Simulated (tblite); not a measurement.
Run report: SiH3S3Cl, single-point calculation

- system: SiH3S3Cl, SMILES S[Si](S)(S)Cl
- method: GFN1-xTB, R-SCC, ddCOSMO solvent (tblite 0.8.0)

The atoms were displaced at random from an optimised geometry.

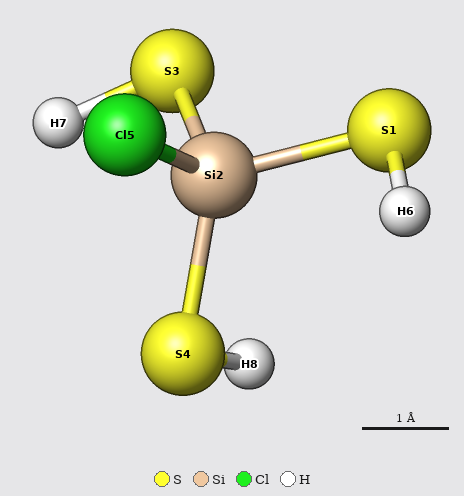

The structure (ball-and-stick view, seen at an oblique angle; atoms are numbered from 1 in the order of the input).

**Input (calc.py)**
```python
import json
import numpy as np
from tblite.interface import Calculator
from tblite.interface import symbols_to_numbers

geometry = """
S     -1.041569     1.366600     1.234043
Si     0.151035     0.208600    -0.083136
S      1.817083    -0.155335     1.174596
S     -0.858942    -1.426099    -0.965725
Cl     0.605822     1.291972    -1.750258
H     -2.126697     1.453935     0.274329
H      2.403668    -1.044740     0.172429
H     -1.091883    -1.991261     0.265068
"""
lines = [l.split() for l in geometry.strip().splitlines()]
symbols = [l[0] for l in lines]
numbers = np.array(symbols_to_numbers(symbols))
positions = np.array([l[1:4] for l in lines], float) / 0.52917721

tb = Calculator("GFN1-xTB", numbers, positions, charge=0, uhf=0)
tb.set("verbosity", 0)
tb.add("ddX-solvation", 7.58, "cosmo")
sp = tb.singlepoint()

print(f"Total energy: {sp.get('energy') * 2625.4996:.8f} kJ/mol")
eps = np.atleast_2d(sp.get("orbital-energies")) * 27.211386
occ = np.atleast_2d(sp.get("orbital-occupations"))
filled = occ.sum(axis=0) if eps.shape[0] == 1 else occ[0]
homo = np.nonzero(filled > 0.5)[0].max()
print("  MO   occupation   energy/eV")
for i in range(max(0, homo - 4), min(eps.shape[1], homo + 5)):
    print(f"{i + 1:4d} {filled[i]:10.4f} {eps[0, i]:12.4f}")
mu = sp.get("dipole") * 2.541746
print(f"|mu|: {np.linalg.norm(mu):.4f} D, components " + " ".join(f"{c:.4f}" for c in mu))
q = sp.get("charges")
print("Charges:", " ".join(f"{s}{i + 1}={c:+.4f}" for i, (s, c) in enumerate(zip(symbols, q))))
out = {k: np.asarray(sp.get(k)).tolist() for k in ("energy", "gradient", "charges", "dipole", "orbital-energies", "orbital-occupations")}
out.update(symbols=symbols, positions=(positions * 0.529177210903).tolist())
json.dump(out, open("results.json", "w"))
```

Machine: 1 thread of Arm Neoverse V1, 24 GiB of memory available, shared host.

Command:
```bash
python calc.py
```

**Output**
```
Total energy: -49905.82174816 kJ/mol
  MO   occupation   energy/eV
  12     2.0000     -11.8290
  13     2.0000     -11.7250
  14     2.0000     -11.2785
  15     2.0000     -11.1982
  16     2.0000     -10.7750
  17     0.0000      -4.6388
  18     0.0000      -4.0265
  19     0.0000      -3.9337
  20     0.0000      -3.7309
|mu|: 2.3416 D, components -0.6397 -2.1699 0.6042
Charges: S1=-0.2048 Si2=+0.3652 S3=-0.1914 S4=-0.2081 Cl5=-0.1841 H6=+0.1338 H7=+0.1381 H8=+0.1513
```

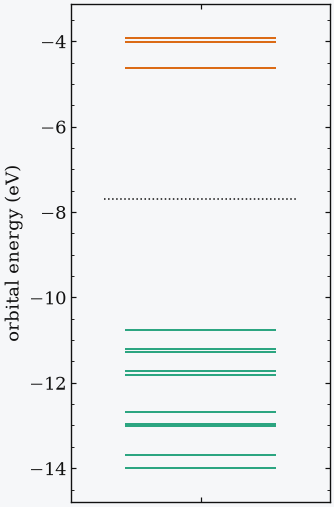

Orbital energies near the frontier; the dotted line parts filled from empty levels, and levels within 0.02 eV of each other stand side by side. Highest filled −10.78 eV, lowest empty −4.64 eV, 6.14 eV apart.

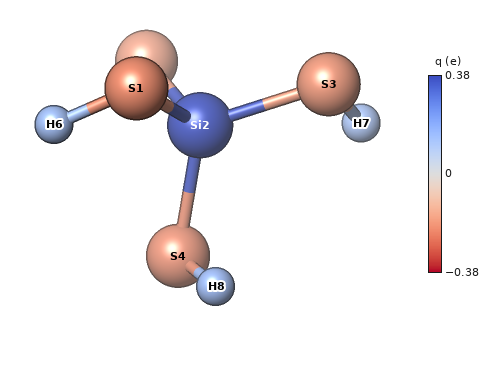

Mulliken charges, as the colour of each atom (ball-and-stick view, seen at a tilt; atoms are numbered from 1 in the order of the input). By element: S −0.21 to −0.19, Si +0.37, Cl −0.18 and H +0.13 to +0.15 e.

**Results in brief**

| quantity | value |
| --- | --- |
| outcome | converged |
| total energy | −19.008124 hartree |
| basis functions | 51 |
| largest force | 2.703 eV/Å |
| HOMO | −10.78 eV |
| LUMO | −4.64 eV |
| dipole moment | 2.34 D |
| peak memory | 0.11 GiB |

Timing: the tblite run behind this (8 atoms in its input) took 0.23 s (wall time) on one thread of Arm Neoverse V1. The machine was shared with other jobs, which can slow a run.
